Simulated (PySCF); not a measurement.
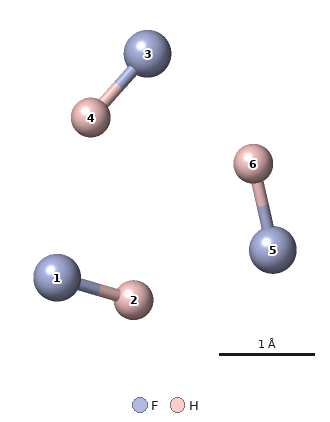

**Figure 1.** The structure (ball-and-stick view, seen at a tilt; atoms are numbered from 1 in the order of the input). Bond lengths as drawn: F–H 0.94 Å.

Spin–spin coupling calculation of H$_{3}$F$_{3}$

System: H$_{3}$F$_{3}$, SMILES F.F.F.
Method: B3LYP/pcJ-1 indirect spin-spin coupling, non-relativistic, gas phase (PySCF 2.14.0).

The geometry comes from this level: PBE0-D3(BJ)/def2-TZVPD. Figures and captions count atoms from 1; the log counts them from 0 in places.

### Input file
```
{"job": {"kind": "j", "xc": "B3LYP", "basis": "pcJ-1"}, "charge": 0, "multiplicity": 1, "parts": [{"atoms": "0-1", "charge": 0, "multiplicity": 1}, {"atoms": "2-3", "charge": 0, "multiplicity": 1}, {"atoms": "4-5", "charge": 0, "multiplicity": 1}]}
F      0.226200    -0.209476    -0.050430
H     -0.617466    -0.072016     0.346361
F     -0.239880    -2.611968     0.742202
H      0.216419    -1.890347     0.343139
F     -1.963417    -0.754218     1.186453
H     -1.577111    -1.613455     1.188176
```

The first line tells a small driver script what to run in PySCF; the rest is the geometry in Å.

Machine: 1 CPU thread, shared host.

Launched with:
```bash
OMP_NUM_THREADS=1 python <driver script> task.json out
```

### The program's output
```
coarse grid: 5120 points
cycle   1  E = -301.2469469268  dE = -6.763e-02  |g| = 8.173e-01  |ddm| = 1.244e+00
cycle   2  E = -301.1886748774  dE =  5.827e-02  |g| = 1.094e+00  |ddm| = 7.528e-01
cycle   3  E = -301.3431149540  dE = -1.544e-01  |g| = 3.395e-02  |ddm| = 4.167e-01
cycle   4  E = -301.3432683723  dE = -1.534e-04  |g| = 5.688e-03  |ddm| = 1.590e-02
cycle   5  E = -301.3432721090  dE = -3.737e-06  |g| = 1.812e-04  |ddm| = 2.190e-03
final grid: 50928 points
cycle   6  E = -301.3648432532  dE = -1.523e-04  |g| = 2.234e-03  |ddm| = 1.612e-02
cycle   7  E = -301.3648436923  dE = -4.392e-07  |g| = 5.435e-04  |ddm| = 1.305e-03
cycle   8  E = -301.3648436952  dE = -2.824e-09  |g| = 5.469e-04  |ddm| = 4.176e-04
cycle   9  E = -301.3648437322  dE = -3.707e-08  |g| = 5.127e-05  |ddm| = 2.128e-04
cycle  10  E = -301.3648437325  dE = -3.038e-10  |g| = 1.981e-05  |ddm| = 2.638e-05
converged SCF energy = -301.3648437325

Indirect spin-spin couplings (Hz)
  i      j    bonds     total        FC       PSO       DSO        SD
  0 F    1 H    1    386.704   244.786   149.558     1.661    -9.302
  0 F    2 F   99   -100.722   -47.927   -69.480    -0.192    16.878
  0 F    3 H   99    -35.350   -38.035    -3.969     4.187     2.467
  0 F    4 F   99   -100.447   -47.819   -69.285    -0.192    16.849
  0 F    5 H   99     -1.524    -2.257     1.402     0.142    -0.810
  1 H    2 F   99     -1.524    -2.260     1.403     0.145    -0.812
  1 H    4 F   99    -35.264   -37.946    -3.971     4.185     2.467
  2 F    3 H    1    386.615   244.744   149.519     1.662    -9.309
  2 F    4 F   99   -100.373   -47.674   -69.319    -0.192    16.812
  2 F    5 H   99    -35.165   -37.846    -3.968     4.186     2.464
  3 H    4 F   99     -1.524    -2.258     1.400     0.144    -0.810
  4 F    5 H    1    387.655   245.608   149.657     1.660    -9.270

== part 1 alone, relaxed ==
coarse grid: 1712 points
cycle   1  E = -100.3926878731  dE = -3.111e-02  |g| = 5.286e-01  |ddm| = 6.930e-01
cycle   2  E = -100.3651486235  dE =  2.754e-02  |g| = 7.304e-01  |ddm| = 5.190e-01
cycle   3  E = -100.4350064246  dE = -6.986e-02  |g| = 2.145e-02  |ddm| = 2.799e-01
cycle   4  E = -100.4350709719  dE = -6.455e-05  |g| = 4.187e-03  |ddm| = 1.050e-02
cycle   5  E = -100.4350729652  dE = -1.993e-06  |g| = 7.827e-05  |ddm| = 1.451e-03
final grid: 16976 points
cycle   6  E = -100.4417516824  dE = -4.278e-05  |g| = 2.656e-03  |ddm| = 5.326e-03
cycle   7  E = -100.4417511858  dE =  4.965e-07  |g| = 3.262e-03  |ddm| = 2.194e-03
cycle   8  E = -100.4417525167  dE = -1.331e-06  |g| = 1.454e-04  |ddm| = 1.230e-03
cycle   9  E = -100.4417525189  dE = -2.219e-09  |g| = 1.044e-05  |ddm| = 5.010e-05
cycle  10  E = -100.4417525189  dE = -1.580e-11  |g| = 1.358e-06  |ddm| = 5.670e-06
converged SCF energy = -100.4417525189

Indirect spin-spin couplings (Hz)
  i      j    bonds     total        FC       PSO       DSO        SD
  0 F    1 H    1    362.290   150.989   218.152     0.319    -7.170
```

### Key numbers

| quantity | value |
| --- | --- |
| outcome | converged |
| total energy | −301.364844 hartree |
| HOMO | −11.82 eV |
| LUMO | 0.83 eV |
| dipole moment | 0.00 D |
| wall time | 8.7 s |
| peak memory | 0.4 GiB |

Hardware used: one thread of Arm Neoverse N1. The machine was shared with other jobs.
